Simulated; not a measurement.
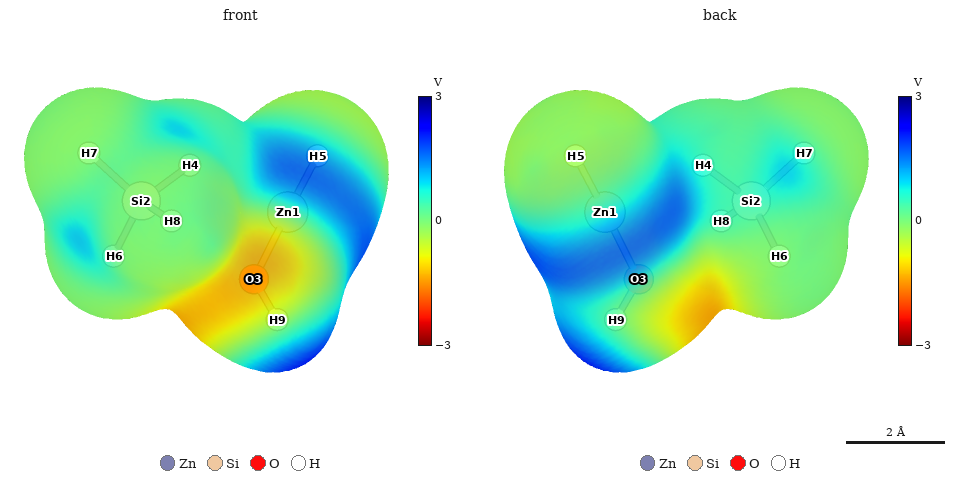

The picture shows: H2OZn···SiH4. The electrostatic potential painted on the density surface at 0.002 e/bohr³, seen from the front and from behind; red is negative and blue positive.

The product side of a reaction path; geometry: PBE0-D4/def2-TZVP.

These are results of RKS PBE0-D4/def2-TZVPP, not measurements.

Input file:

```
crystal:
  periodic: [false, false, false]
  atoms:
    - {symbol: Zn, position_ang: [-1.834158, 0.715330, -0.397532]}
    - {symbol: Si, position_ang: [1.357461, -0.167518, 0.590699]}
    - {symbol: O, position_ang: [-0.980477, -0.693331, -1.091725]}
    - {symbol: H, position_ang: [0.233958, 0.803476, 0.786603]}
    - {symbol: H, position_ang: [-2.578917, 1.905188, 0.176300]}
    - {symbol: H, position_ang: [0.925048, -1.531081, 0.964831]}
    - {symbol: H, position_ang: [2.428959, 0.273711, 1.526365]}
    - {symbol: H, position_ang: [1.866908, -0.086159, -0.795001]}
    - {symbol: H, position_ang: [-1.418981, -1.219517, -1.760443]}
basis:
  gaussian: {orbitals: def2-TZVPP}
hamiltonian: {xc: pbe0, dispersion: d4}
output: {orbitals: {seedname: orbitals}}
```

Run with:

```sh
dft run in.yaml --threads 4 --pin off --events-out ev --progress --plain --max-ram 9574MiB
```

**Which sites attract a positive test charge, and which a negative one?**

A positive charge is drawn to the negative regions and a negative charge to the positive ones. The most negative region (about −1.3 V, or −30 kcal/mol for a unit charge) lies over O3, the most positive (about +2.0 V, or +46 kcal/mol for a unit charge) over H9. O3 is a likely acceptor of a hydrogen bond.

A run of the PBE0-D4/def2-TZVPP calculation behind this (9 atoms in its input) took 1.8 s of wall time on 4 threads of Arm Neoverse V2. The host was shared, and the program was a development build.
